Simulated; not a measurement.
A series of calculations on AlBSiH₆

Part 1: Relaxation

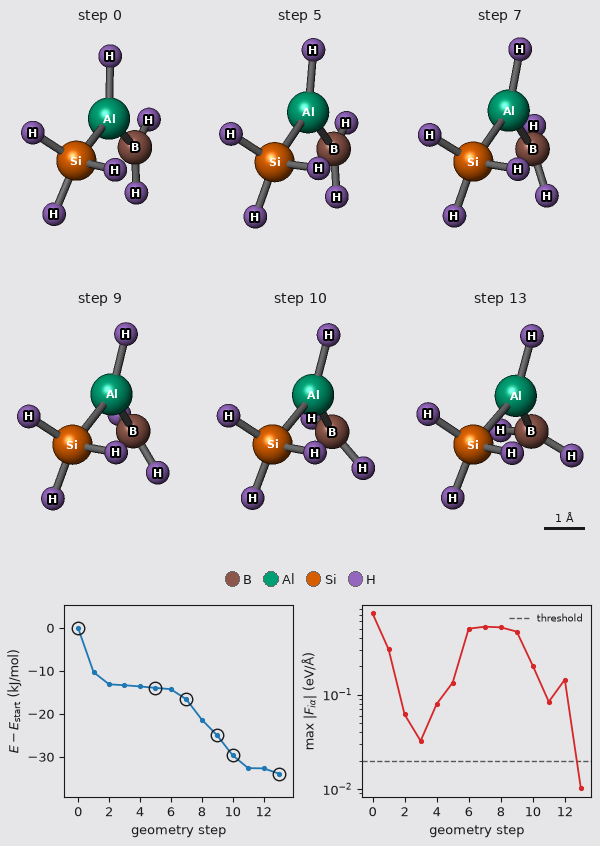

Frames of a relaxation of AlBSiH₆, marked on the history of the run. The picture is a ball-and-stick view, seen from a free direction.

The run was meant to prepare an end point of a later path (hydrogen shift) calculation, from a guessed geometry; whether the relaxed structure still is that end point isn't judged here.

These are results of RKS B3LYP/def2-SVP, not measurements. Settings: no spin polarisation; force threshold 0.02 eV/Å; at most 50 steps.

Q: What happens along the run?

A: The largest move after the best rigid fit is that of an H atom, 1.42 Å. By element the largest moves are H 1.42 Å, Al 0.24 Å, B 0.11 Å, Si 0.11 Å. Some distances before and after: Al–Si 2.429 → 2.478 Å, B–H 1.182 → 1.212 Å, Al–B 2.097 → 2.114 Å, H–Si 1.483 → 1.499 Å. Bond angles that change, for instance: B–Al–Si 133.4° → 122.2°, B–Al–H 113.9° → 121.1°, Al–Si–H 116.7° → 110.1°. Among other motions, groups turn about Al–B by about 90°. After 13 geometry steps the energy has fallen by 33.9 kJ/mol. The largest force component goes from 0.72 to 0.01 eV/Å. The run took 29 s on 1 thread of Intel(R) Xeon(R) Platinum 8488C (Sapphire Rapids), on a shared host, peak memory 0.17 GiB. From step 0 to 5: an H atom moves most (0.22 Å), energy −13.9 kJ/mol. From step 5 to 7: an H atom moves most (0.32 Å), energy −2.66 kJ/mol. From step 7 to 9: an H atom moves most (0.39 Å), energy −8.41 kJ/mol. From step 9 to 10: an H atom moves most (0.20 Å), energy −4.63 kJ/mol. From step 10 to 13: H atoms move most (0.42 Å), energy −4.27 kJ/mol.

| step | E − E(0), kJ/mol | largest force component, eV/Å |
| --- | --- | --- |
| 0 | 0.00 | 0.7238 |
| 1 | -10.25 | 0.3024 |
| 2 | -13.09 | 0.0617 |
| 3 | -13.31 | 0.0324 |
| 4 | -13.59 | 0.0796 |
| 5 | -13.92 | 0.1343 |
| 6 | -14.23 | 0.4997 |
| 7 | -16.59 | 0.5241 |
| 8 | -21.30 | 0.5166 |
| 9 | -24.99 | 0.4654 |
| 10 | -29.62 | 0.2025 |
| 11 | -32.60 | 0.0842 |
| 12 | -32.65 | 0.1444 |
| 13 | -33.89 | 0.0102 |

Part 2: Relaxation

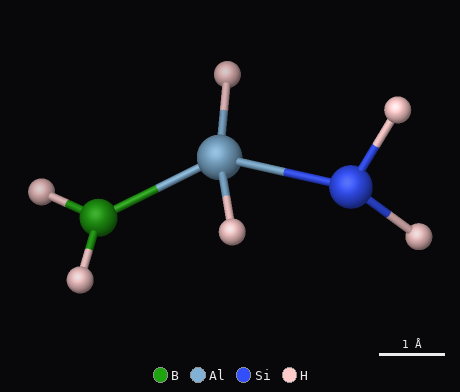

AlBSiH6, before the relaxation. A ball-and-stick model, seen from a free direction.

The run was meant to prepare an end point of a later path (hydrogen shift) calculation, from a guessed geometry; whether the relaxed structure still is that end point isn't judged here.

These are results of RKS B3LYP/def2-SVP, not measurements.

Input file:
```yaml
crystal:
  periodic: [false, false, false]
  atoms:
    - { symbol: B, position_ang: [-1.22522, 1.11425, -1.65613] }
    - { symbol: Al, position_ang: [0.03678, 0.7861, -0.01325] }
    - { symbol: Si, position_ang: [0.82145, -1.21641, 1.11536] }
    - { symbol: H, position_ang: [-1.74048, 0.24725, -2.27275] }
    - { symbol: H, position_ang: [-1.49802, 2.1944, -2.04589] }
    - { symbol: H, position_ang: [0.58532, 2.11554, 0.65107] }
    - { symbol: H, position_ang: [2.15424, -1.72806, 0.71412] }
    - { symbol: H, position_ang: [-0.33866, -0.65857, -0.39217] }
    - { symbol: H, position_ang: [0.92428, -1.11545, 2.58969] }
basis:
  gaussian: { orbitals: def2-SVP }
hamiltonian:
  xc: b3lyp
relax:
  f_tol: 0.02
  max_steps: 50
output:
  orbitals: {}
```

Run as
```bash
dft run input.yaml --threads 1 --pin off --max-ram 2048MiB --backend cpu --events-out ev --progress --plain --runs-dir out
```

Predict the outcome.

Answer. The energy falls by 99.8 kcal/mol in 14 accepted moves (15 points after the start). The largest force component goes from 3.5 to 0.019 eV/Å. The line search rejected the trial step at point 12 of the run, counted from 0. H8 moves most after the best rigid fit: 1.88 Å. Largest moves by element: H 1.88 Å, Al 0.41 Å, Si 0.29 Å, B 0.27 Å. Some distances before and after: Al2–H8 1.540 → 3.321 Å, Si3–H8 1.982 → 1.499 Å, Al2–Si3 2.429 → 2.479 Å, B1–H4 1.182 → 1.212 Å. New bonds form, among them: Si3–H8 (1.98 → 1.50 Å). Bonds break, among them: Al2–H8 (1.54 → 3.32 Å). Among the angles between lasting bonds that change: B1–Al2–Si3 133.4° → 120.3°, B1–Al2–H6 113.9° → 121.1°, Si3–Al2–H6 112.7° → 118.6°. Among other motions, groups turn about B1–Al2 by about 90°, Al2–Si3 by about 30°. The run took 35 s on 1 thread of Intel(R) Xeon(R) Platinum 8488C (Sapphire Rapids), with other jobs on the host, peak memory 0.17 GiB.

Step by step:

```csv
step,"E − E(0), kcal/mol","largest force component, eV/Å",note
0,0.00,3.5304,
1,-28.86,2.6925,
2,-50.41,2.1011,
3,-68.03,1.5773,
4,-79.09,1.1036,
5,-85.58,0.7781,
6,-89.80,0.3796,
7,-93.11,0.2418,
8,-95.61,0.2280,
9,-97.30,0.2217,
10,-98.55,0.1419,
11,-99.08,0.3575,
12,-98.52,0.6035,rejected
13,-99.54,0.1332,
14,-99.73,0.0382,
15,-99.78,0.0195,
```

The structure at the end:

```xyz
9

B    -1.0540    1.2855   -1.7844
Al   -0.1701    1.1163    0.1291
Si    0.7757   -1.0484    0.8817
H    -2.2282    1.0631   -1.9839
H    -0.4281    1.5855   -2.7770
H    -0.1207    2.3610    1.1268
H     1.9499   -1.4489    0.0404
H    -0.2375   -2.1450    0.7511
H     1.2326   -1.0301    2.3063
```

After the run, drawn alike:

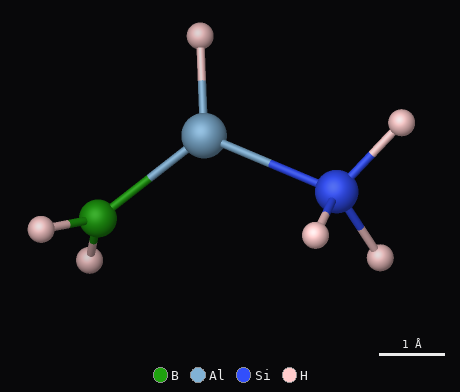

Part 3: Path

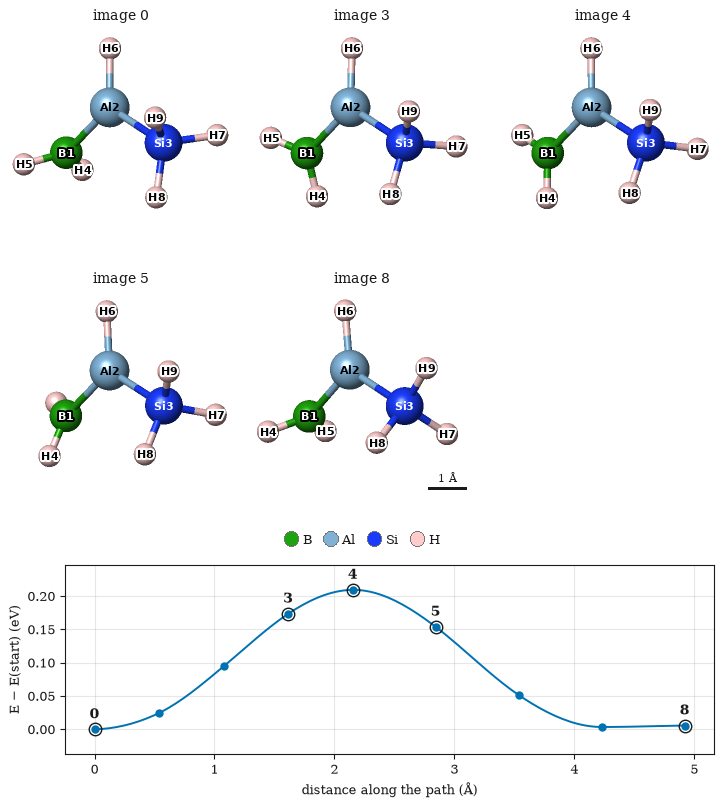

A search for the minimum-energy path of AlBSiH6 by the nudged elastic band. Images are numbered from 0 (start) to 8 (end). Style: ball-and-stick. Shown from a free direction.

Theory: RKS B3LYP/def2-SVP. Run with 7 movable images; climbing image; force threshold 0.05 eV/Å; iteration limit 60; starting path through a guess of the saddle point.

**What happens along the path, and what is the barrier?**

Forward barrier 0.210 eV, backward barrier 0.204 eV, with image 4 at the top; the reaction energy is +0.006 eV. No bond forms or breaks between the ends. The band converged in 13 iterations, with a climbing image at the top.

Cost: 2.9 min on 1 thread of Intel(R) Xeon(R) Platinum 8488C (Sapphire Rapids), with other jobs on the host, peak memory 0.17 GiB.
